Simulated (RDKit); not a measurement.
## Single-point calculation of C3H8P2

The run: single-point calculation of C3H8P2, SMILES C=PCCP. Method and program: MMFF94 (RDKit 2026.09.1).

The geometry comes from this level: GFN2-xTB.

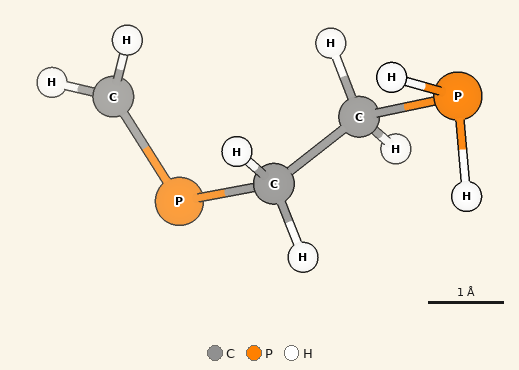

Figure 1. The structure as given in the input (ball-and-stick view, seen at a tilt).

Input (run.py):
```python
import json
import numpy as np
from rdkit import Chem
from rdkit.Chem import AllChem
from rdkit.Chem import rdDetermineBonds

m = Chem.MolFromXYZFile("mol.xyz")
rdDetermineBonds.DetermineBonds(m, charge=0)
print("perceived SMILES:", Chem.MolToSmiles(Chem.RemoveHs(m)))
symbols = [a.GetSymbol() for a in m.GetAtoms()]
start = m.GetConformer().GetPositions().copy()

props = AllChem.MMFFGetMoleculeProperties(m, mmffVariant="MMFF94")
ff = AllChem.MMFFGetMoleculeForceField(m, props)
e = ff.CalcEnergy()
g = np.array(ff.CalcGrad()).reshape(-1, 3)
print(f"MMFF94 energy {e:.5f} kcal/mol, gradient norm {np.linalg.norm(g):.4f} kcal/mol/angstrom")
print("atom  type  charge   gradient")
for i, a in enumerate(symbols):
    print(f"{a:<2}{i + 1:<3} {props.GetMMFFAtomType(i):4d} {props.GetMMFFPartialCharge(i):8.4f}  " + " ".join(f"{c:9.4f}" for c in g[i]))
names = ["Bond", "Angle", "StretchBend", "Oop", "Torsion", "VdW", "Ele"]
terms = []
for name in names:
    for other in names:
        getattr(props, f"SetMMFF{other}Term")(other == name)
    terms.append(AllChem.MMFFGetMoleculeForceField(m, props).CalcEnergy())
    print(f"{name:<12} {terms[-1]:11.5f} kcal/mol")
json.dump(dict(symbols=symbols, start=start.tolist(), energy=e, gradient=g.tolist(), charges_other=[props.GetMMFFPartialCharge(i) for i in range(len(symbols))], atom_types=[str(props.GetMMFFAtomType(i)) for i in range(len(symbols))], energy_term_names=names, energy_terms=terms), open("results.json", "w"))
```

File mol.xyz:
```
13

C     -2.153650     1.283110    -0.391130
P     -2.032140    -0.298090     0.107300
C     -0.227330    -0.365190     0.618790
C      0.668450    -0.568680    -0.596070
P      2.481750    -0.671210    -0.188500
H     -3.089400     1.652790    -0.774320
H     -1.341440     1.991630    -0.356090
H     -0.099630    -1.196020     1.318610
H      0.033380     0.559870     1.139720
H      0.541750     0.251960    -1.309550
H      0.401950    -1.492200    -1.120410
H      2.331030    -1.567430     0.869700
H      2.485290     0.419470     0.681960
```

Run on 1 thread of Arm Neoverse V2, 24 GiB of memory available, shared host.

Run as:
```bash
python run.py
```

The program's output:
```
perceived SMILES: C=PCCP
MMFF94 energy 15.44322 kcal/mol, gradient norm 43.0177 kcal/mol/angstrom
atom  type  charge   gradient
C 1      3   0.1274     0.7853  -12.3109    2.6509
P 2     75  -0.5024     2.2478   25.7033   -8.7673
C 3      1   0.2550    -1.0585   -0.8012    3.7318
C 4      1   0.1669    -4.8914    1.4991    5.9152
P 5     26  -0.3589     7.3392   -1.0034    3.2522
H 6      5   0.0600    16.2179   -4.7490    5.4749
H 7      5   0.0600   -14.2103   -8.0651   -0.7019
H 8      5   0.0000     0.1763   -0.2028   -2.3991
H 9      5   0.0000    -1.4794   -0.2437   -2.7359
H 10     5   0.0000    -0.5517   -0.8902    0.9657
H 11     5   0.0000     0.0736    1.1376    0.6488
H 12    71   0.0960    -1.5395    8.8502   -4.9730
H 13    71   0.0960    -3.1095   -8.9240   -3.0622
Bond             1.63591 kcal/mol
Angle            1.86456 kcal/mol
StretchBend     -0.60895 kcal/mol
Oop              0.00028 kcal/mol
Torsion         -1.32953 kcal/mol
VdW              3.78523 kcal/mol
Ele             10.09571 kcal/mol
```

Summary:

| quantity | value |
| --- | --- |
| outcome | converged |
| total energy | 0.024610 hartree |
| largest force | 1.182 eV/Å |
| peak memory | 0.074 GiB |

The RDKit run behind this (13 atoms in its input) took 0.16 s (wall time) on one thread of Arm Neoverse V2. The machine was shared with other jobs, which can slow a run.
